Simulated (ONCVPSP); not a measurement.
# An ONCV potential for cobalt, from input to tests

Aim: build the potential from the settings below, then test how well it stands in for the atom: other configurations, scattering, ghost states and the plane-wave cutoff that it needs.

The numbers are computed with ONCVPSP 4.0.1.1 (patched build) (LDA (Perdew-Wang 92), scalar-relativistic, spin-unpolarised reference atom).

### 1 Settings

Typed settings, in words:

```json
{
 "element": "cobalt (Co, Z = 27)",
 "type": "optimised norm-conserving Vanderbilt (ONCV)",
 "frozen core": "[Ne]",
 "valence charge": "17",
 "reference configuration": "3s2 3p6 3d7 4s2",
 "partial waves": "3s+4s: rc 1.45 bohr, ncon 4, nbas 8, qcut 9.4 1/bohr, 2 projectors; 3p: rc 0.90 bohr, ncon 5, nbas 9, qcut 9 1/bohr, 2 projectors, debl 3.7 Ha; 3d: rc 0.95 bohr, ncon 5, nbas 9, qcut 19.9 1/bohr, 2 projectors, debl 2.4 Ha",
 "local potential": "polynomial inside 0.60 bohr (lpopt 5, dvloc0 2 Ha)",
 "core correction": "Teter function, fcfact 3.75, rcfact 1.25"
}
```

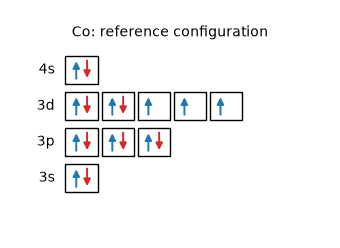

The outer shells as boxes. The arrows follow Hund's rule for the drawing; the calculation itself is spin-unpolarised.

The nodes and maxima of the atom's own shells, from an earlier all-electron run, set the scale for the radii.

All-electron outer shells of the reference configuration (LDA (PZ), scalar-relativistic, ld1.x):

```tsv
shell	level (eV)	outermost node (bohr)	outermost maximum (bohr)
2p	-769.46	–	0.17
3s	-101.87	0.31	0.67
3p	-65.51	0.28	0.68
3d	-8.46	–	0.66
4s	-5.68	0.96	2.29
4p	-1.39	1.05	3.21
```

### 2 Generation

Contents of Co.dat:

```
# ATOM AND REFERENCE CONFIGURATION
# atsym  z   nc   nv     iexc    psfile
  Co 27.00    3    4  -001012      upf
#
#   n    l    f
    1    0    2.00
    2    0    2.00
    2    1    6.00
    3    0    2.00
    3    1    6.00
    3    2    7.00
    4    0    2.00
#
# PSEUDOPOTENTIAL AND OPTIMIZATION
# lmax
    2
#
#   l,   rc,      ep,       ncon, nbas, qcut
    0    1.45    0.00    4    8    9.40
    1    0.90    0.00    5    9    9.00
    2    0.95    0.00    5    9   19.90
#
# LOCAL POTENTIAL
# lloc, lpopt,  rc(5),   dvloc0
    4    5    0.60    2.00
#
# VANDERBILT-KLEINMAN-BYLANDER PROJECTORs
# l, nproj, debl
    0    2    0.30
    1    2    3.70
    2    2    2.40
#
# MODEL CORE CHARGE
# icmod, fcfact, rcfact
    3    3.75    1.25
#
# LOG DERIVATIVE ANALYSIS
# epsh1, epsh2, depsh
   -5.00    5.00    0.04
#
# OUTPUT GRID
# rlmax, drl
    6.00    0.01
#
# TEST CONFIGURATIONS
# ncnf
    4
# nvcnf
#   n    l    f
    4
    3    0    2.00
    3    1    6.00
    3    2    7.00
    4    0    1.00
#
    4
    3    0    2.00
    3    1    6.00
    3    2    7.00
    4    0    0.00
#
    4
    3    0    2.00
    3    1    6.00
    3    2    6.00
    4    0    0.00
#
    4
    3    0    2.00
    3    1    6.00
    3    2    8.00
    4    0    0.00
#
```

Command:

```sh
oncvpsp.x < Co.dat > Co.out
```

The output, Co.out (without the consistency checks and plot data):

```text
ONCVPSP  (Optimized Norm-Conservinng Vanderbilt PSeudopotential)
scalar-relativistic version 4.0.1.1, modified

#   n    l    f        energy (Ha)
    1    0    2.00    -2.7843962E+02
    2    0    2.00    -3.2967196E+01
    2    1    6.00    -2.8276502E+01
    3    0    2.00    -3.7437557E+00
    3    1    6.00    -2.4076513E+00
    3    2    7.00    -3.1094340E-01
    4    0    2.00    -2.0850416E-01

Reference configufation results
  iterations    30
  all-electron total energy (Ha)   -1.39077762D+03

Begin loop to  construct optimized pseudo wave functions
and semi-local pseudopoentials for all angular momenta

Calculating optimized projector #   1

 for l=   0

    Fraction of norm inside rc  0.973695
    Optimizing pswf for qcut=   9.40 a_B^-1,  ecut=  44.18 Ha
    Residual kinetic energy error=  1.12D-07 Ha

    Energy error per electron        Cutoff
         Ha          eV             Ha
         0.01000     0.27211       10.13
         0.00100     0.02721       23.51
         0.00010     0.00272       31.04
         0.00001     0.00027       36.28

Calculating optimized projector #   2

 for l=   0

    Fraction of norm inside rc  0.062105
    Optimizing pswf for qcut=   9.40 a_B^-1,  ecut=  44.18 Ha
    Residual kinetic energy error=  3.22D-07 Ha

    Energy error per electron        Cutoff
         Ha          eV             Ha
         0.01000     0.27211        7.65
         0.00100     0.02721       19.99
         0.00010     0.00272       30.17
         0.00001     0.00027       36.63

   Wellstate for l =  1  n =  5
     eigenvalue =   1.2923
     asymptotic potential =   1.7923
     half-point radius =  3.6915

Calculating optimized projector #   1

 for l=   1

    Fraction of norm inside rc  0.652180
    Optimizing pswf for qcut=   8.98 a_B^-1,  ecut=  40.32 Ha
    Residual kinetic energy error=  1.10D-03 Ha

    Energy error per electron        Cutoff
         Ha          eV             Ha
         0.01000     0.27211       27.62
         0.00100     0.02721       49.46
         0.00010     0.00272      282.51
         0.00001     0.00027      332.08

Calculating optimized projector #   2

 for l=   1

    Fraction of norm inside rc  0.033446
    Optimizing pswf for qcut=   8.98 a_B^-1,  ecut=  40.32 Ha
    Residual kinetic energy error=  1.10D-04 Ha

    Energy error per electron        Cutoff
         Ha          eV             Ha
         0.01000     0.27211       21.53
         0.00100     0.02721       29.79
         0.00010     0.00272       47.98
         0.00001     0.00027      166.18

   Wellstate for l =  2  n =  4
     eigenvalue =   2.0891
     asymptotic potential =   2.5891
     half-point radius =  1.9987

Calculating optimized projector #   1

 for l=   2

    Fraction of norm inside rc  0.525239
    Optimizing pswf for qcut=  19.88 a_B^-1,  ecut= 197.70 Ha
    Residual kinetic energy error=  2.56D-07 Ha

    Energy error per electron        Cutoff
         Ha          eV             Ha
         0.01000     0.27211      101.68
         0.00100     0.02721      126.70
         0.00010     0.00272      147.21
         0.00001     0.00027      164.92

Calculating optimized projector #   2

 for l=   2

    Fraction of norm inside rc  0.141648
    Optimizing pswf for qcut=  19.88 a_B^-1,  ecut= 197.70 Ha
    Residual kinetic energy error=  6.13D-08 Ha

    Energy error per electron        Cutoff
         Ha          eV             Ha
         0.01000     0.27211       98.90
         0.00100     0.02721      126.48
         0.00010     0.00272      149.10
         0.00001     0.00027      167.87

Construct Vanderbilt / Kleinmman-Bylander projectors

B matrix Hermiticity error, ll=   0
   1   2    3.5534E-04

  Orthonormal projector coefficients  2.1268E+01  2.3487E+00

B matrix Hermiticity error, ll=   1
   1   2   -4.2239E-04

  Orthonormal projector coefficients  1.5994E+01  3.7918E+00

B matrix Hermiticity error, ll=   2
   1   2    3.8359E-04

  Orthonormal projector coefficients -1.3272E+01 -3.1385E+00

Model core correction analysis
  based on d2Exc/dn_idn_j

d2excae - all-electron derivatives

   -4.107385D-02   -3.845233D-02   -2.861423D-02   -2.256205D-03
   -3.845246D-02   -3.691757D-02   -2.807821D-02   -2.740832D-03
   -2.861455D-02   -2.807842D-02   -2.542895D-02   -7.106564D-03
   -2.256203D-03   -2.740763D-03   -7.105186D-03   -2.904129D-02

d2excps - pseudofunction derivatives with no core correction

   -4.815620D-02   -4.112941D-02   -3.299787D-02   -2.822600D-03
   -4.112974D-02   -3.987878D-02   -3.191760D-02   -2.870575D-03
   -3.299836D-02   -3.191783D-02   -2.814765D-02   -7.330796D-03
   -2.822726D-03   -2.870509D-03   -7.329425D-03   -2.907991D-02

rms 2nd derivative error    3.055199E-03

rmatch, rhocmatch    0.3804   62.4020

Teter function model core charge with specified parameters

d2excps - pseudofunction derivatives with core correction

   -4.110132D-02   -3.847533D-02   -3.064673D-02   -2.365990D-03
   -3.847530D-02   -3.849695D-02   -3.063727D-02   -2.704328D-03
   -3.064694D-02   -3.063750D-02   -2.694455D-02   -7.184002D-03
   -2.365983D-03   -2.704256D-03   -7.182626D-03   -2.905025D-02

rms 2nd derivative error    1.279440E-03

Pseudoatom total energy -146.160833

Diagnostic tests using Vanderbilt-Kleinman-Bylander pseudopotentials
  1 or more projectors used as specified by nproj input data

   l    rcore       rmatch      e in        delta e   norm test  slope test

   0   1.4527869   1.4968967  -3.7437557   0.0000045   1.0002004   1.0001773
   0   1.4527869   1.4968967  -0.2085042   0.0000032   1.0000299   1.0000232

   1   0.9002507   0.9275842  -2.4076513  -0.0000474   1.0001831   1.0002394
   1   0.9002507   0.9275842   1.2923487   0.0000276   1.0004955   1.0004955

   2   0.9500474   0.9788929  -0.3109434  -0.0000021   1.0001205   1.0000964
   2   0.9500474   0.9788929   2.0890566  -0.0000473   1.0003928   1.0003928

 Testing for bound ghosts
   n   l    E NL Schr. Eq   E Basis Diag.   E Cutoff

   1   0       -3.743751       -3.743749    125.43
   2   0       -0.208501       -0.126239    125.43

   2   1       -2.407699       -2.405025    487.10

   3   2       -0.310946       -0.278057    490.39

 Testing for highly-localized positive-energy ghosts
       l    <radius>/rc     E Basis Diag.   E Cutoff

Test configuration 0

   n   l     f        eae           eps        diff
   1   0  2.0000 -278.43961764
   2   0  2.0000  -32.96719592
   2   1  6.0000  -28.27650171
   3   0  2.0000   -3.74375572   -3.74375121    4.52D-06
   3   1  6.0000   -2.40765133   -2.40769871   -4.74D-05
   3   2  7.0000   -0.31094340   -0.31094553   -2.14D-06
   4   0  2.0000   -0.20850416   -0.20850096    3.19D-06

    Total energies and differences
      AE_ref= -1.39077762D+03  AE_tst= -1.39077762D+03  dif=  0.00D+00
      PS_ref= -1.46160833D+02  PS_tst= -1.46160833D+02  dif= -1.42D-13
      PSP excitation error=  1.42D-13

Test configuration 1

   n   l     f        eae           eps        diff
   1   0  2.0000 -278.76873356
   2   0  2.0000  -33.28926021
   2   1  6.0000  -28.59917884
   3   0  2.0000   -4.07085381   -4.07054019    3.14D-04
   3   1  6.0000   -2.73511712   -2.73502874    8.84D-05
   3   2  7.0000   -0.63530746   -0.63540576   -9.83D-05
   4   0  1.0000   -0.48042691   -0.48038721    3.97D-05

    Total energies and differences
      AE_ref= -1.39077762D+03  AE_tst= -1.39043626D+03  dif=  3.41D-01
      PS_ref= -1.46160833D+02  PS_tst= -1.45819461D+02  dif=  3.41D-01
      PSP excitation error= -1.49D-05

Test configuration 2

   n   l     f        eae           eps        diff
   1   0  2.0000 -279.15070235
   2   0  2.0000  -33.66025973
   2   1  6.0000  -28.97112778
   3   0  2.0000   -4.44798890   -4.44736074    6.28D-04
   3   1  6.0000   -3.11245936   -3.11218692    2.72D-04
   3   2  7.0000   -1.00676468   -1.00703694   -2.72D-04

    Total energies and differences
      AE_ref= -1.39077762D+03  AE_tst= -1.38980865D+03  dif=  9.69D-01
      PS_ref= -1.46160833D+02  PS_tst= -1.45191868D+02  dif=  9.69D-01
      PSP excitation error=  3.97D-06

Test configuration 3

   n   l     f        eae           eps        diff
   1   0  2.0000 -279.88273275
   2   0  2.0000  -34.41401654
   2   1  6.0000  -29.72276643
   3   0  2.0000   -5.15475253   -5.15788003   -3.13D-03
   3   1  6.0000   -3.81085402   -3.81121807   -3.64D-04
   3   2  6.0000   -1.67140736   -1.67150916   -1.02D-04

    Total energies and differences
      AE_ref= -1.39077762D+03  AE_tst= -1.38847857D+03  dif=  2.30D+00
      PS_ref= -1.46160833D+02  PS_tst= -1.43861486D+02  dif=  2.30D+00
      PSP excitation error= -2.96D-04

Test configuration 4

   n   l     f        eae           eps        diff
   1   0  2.0000 -278.56366222
   2   0  2.0000  -33.06007900
   2   1  6.0000  -28.37244271
   3   0  2.0000   -3.86524403   -3.86307981    2.16D-03
   3   1  6.0000   -2.53500769   -2.53411664    8.91D-04
   3   2  8.0000   -0.46181364   -0.46187517   -6.15D-05

    Total energies and differences
      AE_ref= -1.39077762D+03  AE_tst= -1.39053175D+03  dif=  2.46D-01
      PS_ref= -1.46160833D+02  PS_tst= -1.45915173D+02  dif=  2.46D-01
      PSP excitation error=  2.06D-04
```

Wall time 6 s (1 thread of Neoverse-N1, shared host).

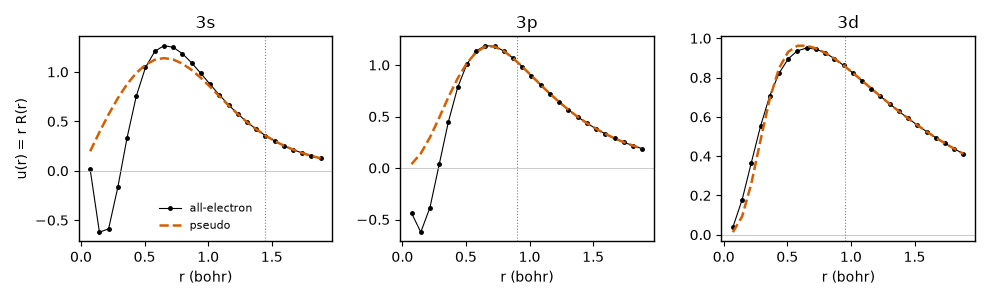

All-electron and pseudo partial waves (3s, 3p, 3d), with the matching radii dotted. The curves join 26 sampled radii, too few to resolve the innermost nodes.

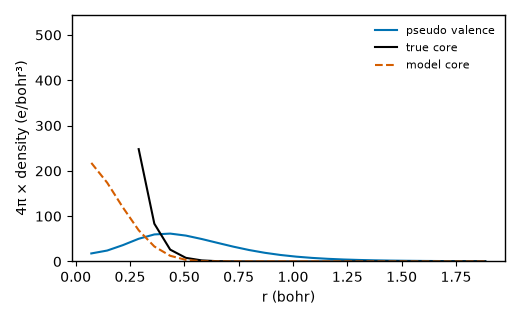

Valence density, true core and model core. The true core is left out near the nucleus, where the program caps it.

### 3 The configuration tests of the same run

The tests as a table, with energies relative to 3s2 3p6 3d7 4s2.

```csv
valence configuration,charge,ΔE all-electron (eV),error AE − PS (meV)
3s2 3p6 3d7 4s1,+1,9.289,-0.4
3s2 3p6 3d7 4s0,+2,26.367,+0.1
3s2 3p6 3d6 4s0,+3,62.560,-8.1
3s2 3p6 3d8 4s0,+1,6.690,+5.6
```

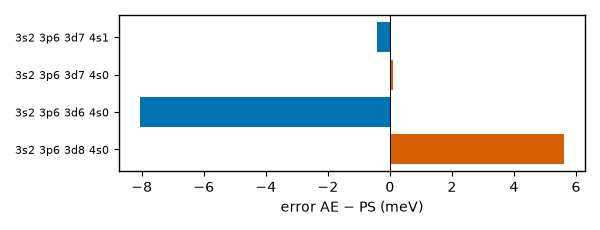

Error of the potential in each test configuration.

### 4 Logarithmic derivatives

Taken from the files of the generation run. The phase is arctan(r·R′/R) of the radial function R, unwrapped, with energies in Ha. A pole is an energy at which the radial function vanishes at the test radius. The pseudo phase is shifted by a multiple of π to meet the all-electron one at the reference energy. Levels narrower than the energy grid can be missing from the poles. The last column is the largest difference on the grid between −0.5 and +0.5 Ha.

| channel | radius (bohr) | reference (Ha) | poles AE | poles PS | window around the reference with phases within 0.05 rad (Ha) | largest difference near zero (rad) |
| --- | --- | --- | --- | --- | --- | --- |
| s | 1.47 | -0.21 | -3.45 | -3.45 | the whole range | 0.000 |
| p | 0.91 | -2.41 | 2.08 | 2.08 | the whole range | 0.000 |
| d | 0.96 | -0.31 | 2.66 | 2.66 | the whole range | 0.000 |

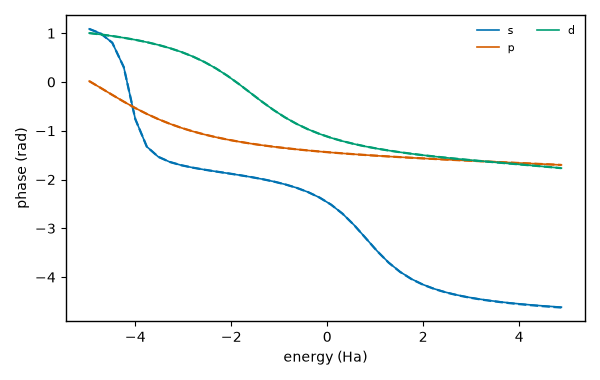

All-electron (solid) and pseudo (dashed) phases against energy.

### 5 Convergence and ghost test

From the same output: the cutoffs (Ha) at which the residual kinetic energy of the hardest occupied pseudo-wave falls to 1 and 0.1 mHa per electron are 127 Ha and 283 Ha.

The program's own ghost test: no bound ghost flagged; no localised positive-energy state flagged.

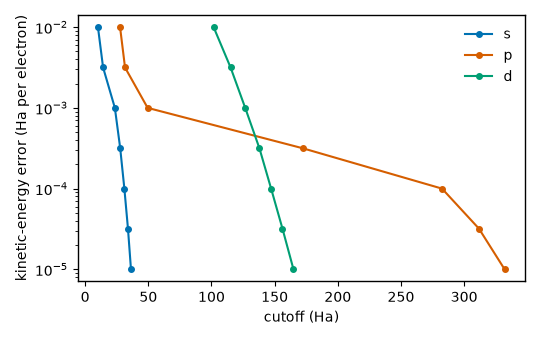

Convergence profile of the first projector's wave in each channel.

### 6 Results

| quantity | value |
| --- | --- |
| cutoffs for 1 and 0.1 mHa per electron, occupied waves | 127 Ha and 283 Ha |
| bound ghosts | none found |
| GHOST(+) flags | none at low energy |
| largest test error (AE − PS) | -8.1 meV, for 3s2 3p6 3d6 4s0 |
| largest phase difference near zero energy, channels read | 0.000 rad |
| rms error of d²Exc/dn², without and with the model core | 3.06 and 1.28 mHa |

In words: By total energies transferability is good: the largest error is 8.1 meV on 62.6 eV, for 3s2 3p6 3d6 4s0. By its cutoff, 127 Ha for the looser tolerance, it is very hard. At the looser tolerance the 3d wave is the slowest; 3p needs 49 Ha. It is free of bound ghosts as far as tested. Near zero energy the phases of the channels with partial waves agree within 0.001 rad.
